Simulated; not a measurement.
# Bands of 2H-MoSSe 3 layers, 2H (AA') along high-symmetry lines

2H-MoSSe 3 layers, 2H (AA'), with a = 3.214 Å in the plane. The bands below were calculated with the PBE functional (a plane-wave cutoff of 420 eV and 18 × 18 × 1 k-points). Zero is the top of the valence band.

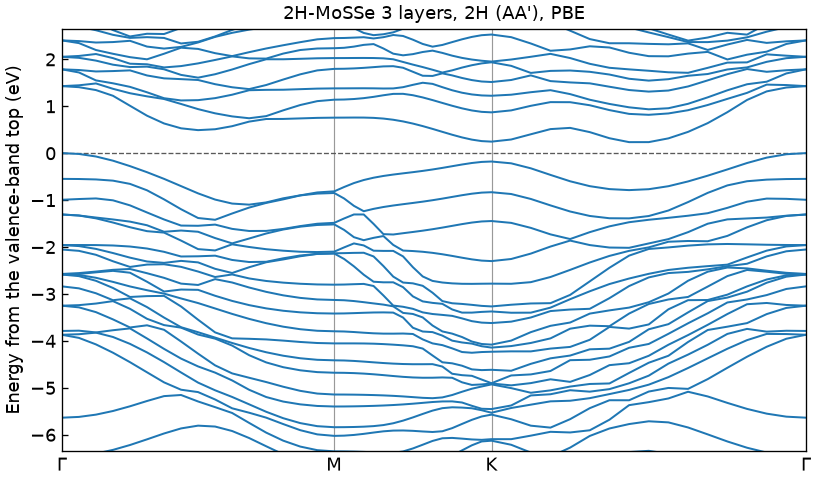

Along this path the valence-band top lies at Γ and the conduction-band bottom between K and Γ (about 44 % of the way from K). The gap between them is 0.23 eV and indirect; the smallest vertical gap is 0.42 eV, at K. Another minimum, at K, lies only 11 meV higher. Gaps from PBE tend to fall short of measured ones, often by a third or more. The run leaves out spin–orbit coupling, which splits some of these bands by up to a few tenths of an eV.

```
point  highest filled (eV)  lowest empty (eV)  difference (eV)
    Γ                 0.00               1.43             1.43
    M                −0.81               0.76             1.57
    K                −0.18               0.24             0.42
```

The run (SCF, bands and DOS, PBE-D3(BJ), MoSeS, 9 atoms, k-mesh 18×18×1, cutoff 420 eV) took 47 s on 4 threads of Arm Neoverse V1, shared host.
